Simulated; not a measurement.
# Offsets and T(E) for GaAs/AlAs, part 2 of 5

Is the second crystal in GaAs/AlAs a barrier for electrons, for holes, or both? The lead is GaAs zinc blende(111) and the layer set into it AlAs zinc blende(111), on a common net of side 4.059 Å (-0.2 % and +0.2 % against typed lattice constants near PBE's). Layer spacings come from each crystal relaxed along the normal on that net, and the joins take bond lengths estimated from both crystals. The first steps treat the bulk crystals alone. LDA has lattice constants of its own, so the true strain differs. A measured valence offset exists (0.57 eV, GaAs higher) and is compared at the end.

LDA DFT, plane waves, PAW files (the session's first sound run).

So far. Step 3 (The bulk crystal and its band edges, strain -0.0017 …): The searched edges give 0.121 eV, under the 0.179 eV of the mesh, which misses an edge.

## (4) Relaxing along the normal, strain 0.0018, crystal AlAs zinc blende(111)

System of this step: AlAs. It takes space group R3m (No. 160, trigonal). Conventional cell: a = 4.059 Å, b = 4.059 Å, c = 9.912 Å, α = 90.00°, β = 90.00°, γ = 120.00°. Nearest to Al lie 4 As at 2.48 Å. Nearest to As lie 4 Al at 2.48 Å. Farther neighbours are not listed.

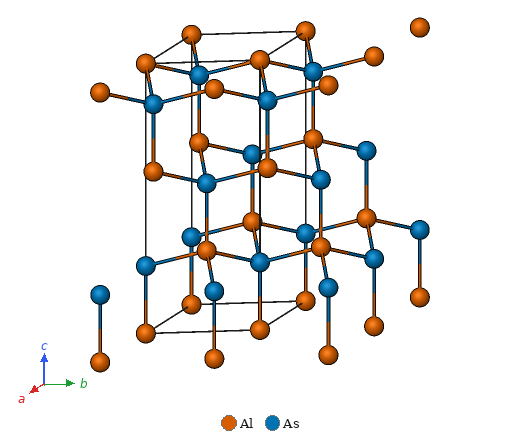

The cell of this step (aluminium orange, arsenic blue). Bonds to atoms that aren't drawn are left out. 2×2×1 cells are drawn. Some periodic images of atoms are drawn too.

The crystal is held to the common net and relaxed along the normal.

Input file input.yaml:

```yaml
crystal:
  lattice:
    - [4.059, 0.0, 0.0]
    - [-2.0295, 3.515197114, 0.0]
    - [0.0, 0.0, 9.9121717104]
  atoms:
    - { symbol: Al, position: [0.0, 0.0, 0.0] }
    - { symbol: As, position: [0.0, 0.0, 0.25] }
    - { symbol: Al, position: [0.3333333333, 0.6666666667, 0.3333333333] }
    - { symbol: As, position: [0.3333333333, 0.6666666667, 0.5833333333] }
    - { symbol: Al, position: [0.6666666667, 0.3333333333, 0.6666666667] }
    - { symbol: As, position: [0.6666666667, 0.3333333333, 0.9166666667] }
kpoints:
  mp_grid: { grid: [6, 6, 4] }
scf:
  occupations: { method: fixed }
  max_iter: 120
hamiltonian:
  xc: lda
output: {}
relax:
  f_tol: 0.01
  max_steps: 40
  cell: { fix: [a, b, angles] }
```

Command:

```console
$ dft run input.yaml --threads 4 --pin off --max-ram 16384MiB --backend cpu --events-out ev --progress --plain --runs-dir out
```

Numbers of over 12 decimals in the logs are rounded to 6 here.

The log of the run:

```text
[...]
Crystal: 6 atoms, lattice volume = 141.429 Å³
Basis set: ecut = 420 eV, 2793 PW (Γ)
Bands: 33, of which v1, the nominal top of the filled ones, is band 27 counted from 1 (26 counted from 0)
Symmetry: 18 space group operations
[...]
k-points: 24 of 144 (time reversal used)
[...]
SCF iter   1: F=—  HF=-15862.365738 eV  |F-HF|=—  |Δ(HF+E_count)|=         —  Δρ=3.98e-3  dr2=1.30e-2  ethr=1.77e-3  ⟨swp⟩=4.8  Hψ=2876  notcnv=0  defer=70
[...]
SCF iter   7: F=-15862.362164 eV  HF=-15862.362164 eV  |F-HF|=4.57e-10  |Δ(HF+E_count)|=   2.38e-8  Δρ=1.36e-6  dr2=3.07e-9  ethr=9.46e-11  ⟨swp⟩=3.8  Hψ=2202  notcnv=0
SCF 1 converged in 7 iterations: F = -15862.362164 eV  dr2 = 3.07e-9
[...]
relax step   1: F+E_penalty+E_count = -15862.36216421 eV  Δ(F+E_penalty+E_count) = +0.000e0 eV  max|allowed force component| = 2.427e-2 eV/Å  Δτ_max = 0.0000 Å  P = -3.726 GPa  Ω = 141.429 Å³  fix = [a, b, alpha, beta, gamma]  reactions: a -3.823, b -3.823 GPa  (7 SCF iters, dr2 threshold 1.00e-7 eV, accepted)
Crystal: 6 atoms, lattice volume = 137.098 Å³
Basis set: ecut = 420 eV, 2673 PW (Γ)
[...]
SCF iter   6: F=-15862.405194 eV  HF=-15862.405194 eV  |F-HF|=2.25e-8  |Δ(HF+E_count)|=   3.66e-7  Δρ=5.44e-6  dr2=4.62e-8  ethr=1.11e-9  ⟨swp⟩=4.2  Hψ=2430  notcnv=0
SCF 2 converged in 6 iterations: F = -15862.405194 eV  dr2 = 4.62e-8
relax step   2: F+E_penalty+E_count = -15862.40519397 eV  Δ(F+E_penalty+E_count) = -4.303e-2 eV  max|allowed force component| = 6.191e-2 eV/Å  Δτ_max = 0.0207 Å  P = -1.770 GPa  Ω = 137.098 Å³  energy of the carried Pulay correction = +8.481e-4 eV  fix = [a, b, alpha, beta, gamma]  reactions: a -2.790, b -2.790 GPa  (6 SCF iters, dr2 threshold 6.00e-7 eV, accepted)
Crystal: 6 atoms, lattice volume = 137.618 Å³
Basis set: ecut = 420 eV, 2685 PW (Γ)
[...]
SCF iter   5: F=-15862.406495 eV  HF=-15862.406495 eV  |F-HF|=1.32e-9  |Δ(HF+E_count)|=   6.49e-8  Δρ=3.23e-6  dr2=2.72e-8  ethr=4.44e-10  ⟨swp⟩=4.0  Hψ=2420  notcnv=0
SCF 3 converged in 5 iterations: F = -15862.406495 eV  dr2 = 2.72e-8
relax step   3: F+E_penalty+E_count = -15862.40649470 eV  Δ(F+E_penalty+E_count) = -1.301e-3 eV  max|allowed force component| = 1.781e-2 eV/Å  Δτ_max = 0.0047 Å  P = -2.010 GPa  Ω = 137.618 Å³  energy of the carried Pulay correction = +7.448e-4 eV  fix = [a, b, alpha, beta, gamma]  reactions: a -2.979, b -2.979 GPa  (5 SCF iters, dr2 threshold 2.40e-7 eV, accepted)
[...]
relax step   4: F+E_penalty+E_count = -15862.40654800 eV  Δ(F+E_penalty+E_count) = -5.331e-5 eV  max|allowed force component| = 5.729e-4 eV/Å  Δτ_max = 0.0010 Å  P = -2.004 GPa  Ω = 137.617 Å³  energy of the carried Pulay correction = +7.451e-4 eV  fix = [a, b, alpha, beta, gamma]  reactions: a -3.004, b -3.004 GPa  (3 SCF iters, dr2 threshold 1.98e-8 eV, accepted)
[...]
SCF iter   5: F=-15862.405951 eV  HF=-15862.405951 eV  |F-HF|=0.00e0  |Δ(HF+E_count)|=  2.00e-11  Δρ=7.41e-8  dr2=9.67e-12  ethr=1.00e-12  ⟨swp⟩=4.0  Hψ=2554  notcnv=0
SCF 5 converged in 5 iterations: F = -15862.405951 eV  dr2 = 9.67e-12
relax step   5: F+E_penalty+E_count = -15862.40595066 eV  Δ(F+E_penalty+E_count) = +5.973e-4 eV  max|allowed force component| = 5.462e-4 eV/Å  Δτ_max = 0.0000 Å  P = -2.010 GPa  Ω = 137.617 Å³  fix = [a, b, alpha, beta, gamma]  reactions: a -3.008, b -3.008 GPa  stress off target by 1.61e-2 GPa on what of the cell is left free  SCF on the basis re-selected at this cell (its energy is not comparable with the rows above)  (5 SCF iters)
[...]
SCF converged after 5 iterations
Free energy (F): -15862.405951 eV
[...]
Internal energy: -15862.405951 eV  (E = F + TS)
E sigma→0 (E₀):  -15862.405951 eV
Fermi energy:    6.155462 eV
[...]
--- Forces (eV/Å), atoms counted from 1 ---
  atom   1  Al     0.00000000     0.00000000     0.00054812
  atom   2  As     0.00000000    -0.00000000    -0.00054418
  atom   3  Al     0.00000000     0.00000000     0.00054812
  atom   4  As     0.00000000    -0.00000000    -0.00054418
  atom   5  Al     0.00000000     0.00000000     0.00054812
  atom   6  As    -0.00000000    -0.00000000    -0.00054418
  max |Σ_I F_I| component: 1.18e-5 eV/Å
--- Stress (GPa, compression-positive) ---
       -3.007614      -0.000000      -0.000000
        0.000000      -3.007614       0.000000
        0.000000       0.000000      -0.016127
  P = ⅓ Tr σ = -2.0105 GPa (-20.105 kbar)
--- Relaxed structure (4 steps of the walk, 4 accepted, 1 SCFs on fresh bases) ---
[...]
cell:  # Å, volume = 137.6166 Å³
    - [4.059000, 0, 0]
    - [-2.029500, 3.515197, 0]
    - [0, 0, 9.644995]
  atoms:
    - { symbol: Al, position: [-2.740250057636393e-19, 0, -0.00151608] }
    - { symbol: As, position: [2.740250057636391e-19, 0, 0.251516] }
    - { symbol: Al, position: [0.333333, 0.666667, 0.331817] }
    - { symbol: As, position: [0.333333, 0.666667, 0.584849] }
    - { symbol: Al, position: [0.666667, 0.333333, 0.665151] }
    - { symbol: As, position: [0.666667, 0.333333, 0.918183] }
```

The job ended after 9.5 s (4 threads of Arm Neoverse V1, shared host; peak memory 0.42 GiB).

Step by step:

```csv
step,energy less that of the first step (eV),largest force component (eV/Å),pressure (GPa),volume (Å³)
1,0.0000,0.0243,-3.73,141.43
2,-0.0430,0.0619,-1.77,137.10
3,-0.0443,0.0178,-2.01,137.62
4,-0.0444,0.0006,-2.00,137.62
5*,-0.0438,0.0005,-2.01,137.62
```

Relaxation steps marked * repeat the geometry before them on a plane-wave basis chosen anew for their cell, so energy and pressure can jump there.

The run keeps the 18 symmetry operations that it works with, so distortions that break them were not tested.

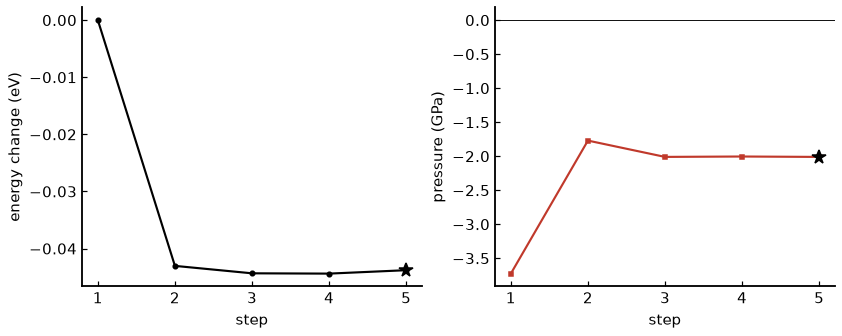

Energy and pressure along the relaxation. Stars mark steps on a basis chosen anew.

```csv
"conventional cell, symmetrised",before,after,change
a (Å),4.059,4.059,+0.0 %
b (Å),4.059,4.059,+0.0 %
c (Å),9.912,9.645,-2.7 %
volume (Å³/atom),23.57,22.94,-2.7 %
```

The atoms that moved most (Å, as changes of fractional coordinates times the final cell):

```csv
atom,dx,dy,dz,length
As6,0.000,0.000,0.015,0.015
Al5,0.000,0.000,-0.015,0.015
Al3,0.000,0.000,-0.015,0.015
As2,0.000,0.000,0.015,0.015
As4,0.000,0.000,0.015,0.015
Al1,0.000,0.000,-0.015,0.015
```

The relaxed structure:

```xyz
6
Lattice="4.0590 0.0000 0.0000 -2.0295 3.5152 0.0000 0.0000 0.0000 9.6450" Properties=species:S:1:pos:R:3 pbc="T T T"
Al    0.0000    0.0000   -0.0146
As    0.0000    0.0000    2.4259
Al    0.0000    2.3435    3.2004
As    0.0000    2.3435    5.6409
Al    2.0295    1.1717    6.4154
As    2.0295    1.1717    8.8559
```

This step gave:

| Property | Result |
| --- | --- |
| free energy | -15862.4060 eV |
| Fermi energy | 6.155 eV |
| pressure | -2.010 GPa |

The relaxation ends with a largest force component of 5.5e-4 eV/Å.

## (5) Band edges, strain 0.0018, crystal AlAs zinc blende(111)

The band edges of the next crystal.

Input file input.yaml:

```yaml
crystal:
  lattice:
    - [4.059, 0.0, 0.0]
    - [-2.0295, 3.515197114, 0.0]
    - [0.0, 0.0, 9.6449951799]
  atoms:
    - { symbol: Al, position: [0.0, 0.0, -0.0015160777] }
    - { symbol: As, position: [0.0, 0.0, 0.2515160777] }
    - { symbol: Al, position: [0.3333333333, 0.6666666667, 0.3318172556] }
    - { symbol: As, position: [0.3333333333, 0.6666666667, 0.584849411] }
    - { symbol: Al, position: [0.6666666667, 0.3333333333, 0.665150589] }
    - { symbol: As, position: [0.6666666667, 0.3333333333, 0.9181827444] }
kpoints:
  mp_grid: { grid: [8, 8, 4] }
  band_path: { path: [VBM, CBM], npoints: 24 }
scf:
  occupations: { method: fixed }
  max_iter: 120
hamiltonian:
  xc: lda
output:
  eigenvalues: true
checkpoint:
  write: AlAs.run
  compress: false
  write_wavefunctions: false
```

The log of the run:

```text
[...]
Crystal: 6 atoms, lattice volume = 137.617 Å³
Basis set: ecut = 420 eV, 2685 PW (Γ)
Bands: 33, of which v1, the nominal top of the filled ones, is band 27 counted from 1 (26 counted from 0)
Symmetry: 18 space group operations
[...]
k-points: 35 of 256 (time reversal used)
[...]
SCF iter   1: F=—  HF=-15862.424559 eV  |F-HF|=—  |Δ(HF+E_count)|=         —  Δρ=4.02e-3  dr2=1.24e-2  ethr=1.77e-3  ⟨swp⟩=4.9  Hψ=4200  notcnv=0  defer=106
[...]
SCF iter   6: F=-15862.420973 eV  HF=-15862.420973 eV  |F-HF|=7.43e-9  |Δ(HF+E_count)|=   1.33e-6  Δρ=5.80e-6  dr2=7.22e-8  ethr=1.85e-10  ⟨swp⟩=7.5  Hψ=4956  notcnv=0
SCF 1 converged in 6 iterations: F = -15862.420973 eV  dr2 = 7.22e-8
[...]
SCF converged after 6 iterations
Free energy (F): -15862.420973 eV
[...]
Internal energy: -15862.420973 eV  (E = F + TS)
E sigma→0 (E₀):  -15862.420973 eV
Fermi energy:    6.153334 eV
[...]
--- Band table (eV; the first three rows and the last of 35) ---
  k-point 0: bands = [... 23 lower, 5.2158, 5.9212, 5.9212, 6.1533, 7.7238, 7.9660, 7.9660, 10.1355, ... 2 higher]
  k-point 1: bands = [... 23 lower, 5.4094, 5.4094, 5.8384, 5.8384, 7.7822, 8.2307, 8.2355, 10.2818, ... 2 higher]
  k-point 2: bands = [... 23 lower, 5.6383, 5.6383, 5.6383, 5.6383, 7.7186, 8.4564, 8.4564, 10.4898, ... 2 higher]
  k-point 34: bands = [... 23 lower, 3.3581, 3.8142, 3.8142, 4.5374, 9.7314, 9.8411, 9.8411, 10.3327, ... 2 higher]
```

Wall time 15 s (4 threads); peak memory 0.43 GiB.

Numbers from this step:

* free energy: -15862.4210 eV
* Fermi energy: 6.153 eV
* gap on the k-mesh: 1.188 eV
* gap on path: 1.188 eV, by band count; negative where bands overlap
* edge places on path: 0, 0.8937 1/A along the path

Electronic bands along the path, in eV, zero at the Fermi level (highest filled level under fixed occupations); v1 is the highest filled band, c1 the lowest empty one:

```csv
point,v4,v3,v2,v1,c1,c2,c3,c4
VBM,-0.94,-0.23,-0.23,0.00,1.57,1.81,1.81,3.98
CBM,-2.20,-2.18,-1.45,-1.45,1.19,2.08,2.69,2.69
```

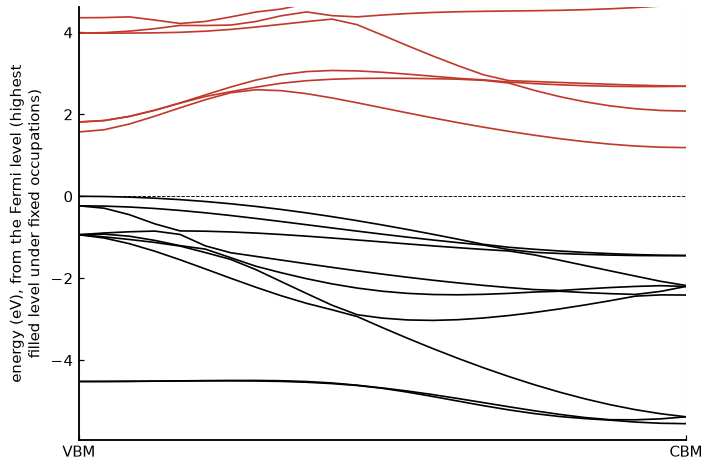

Electronic bands along the path; lines of filled and empty bands in two colours.

The searched edges give 1.19 eV, as on the mesh.

(Part 2 of 5 ends here.)

[Logs are printed without paths, hosts, clocks, repeated set-up lines and the standing remarks that a program may print on its own settings, such as how far it seeks lower states.]

[Hosts, paths, dates, database ids (printed as entryN), source tags and the programs' standing remarks are cut or masked in the printed files.]
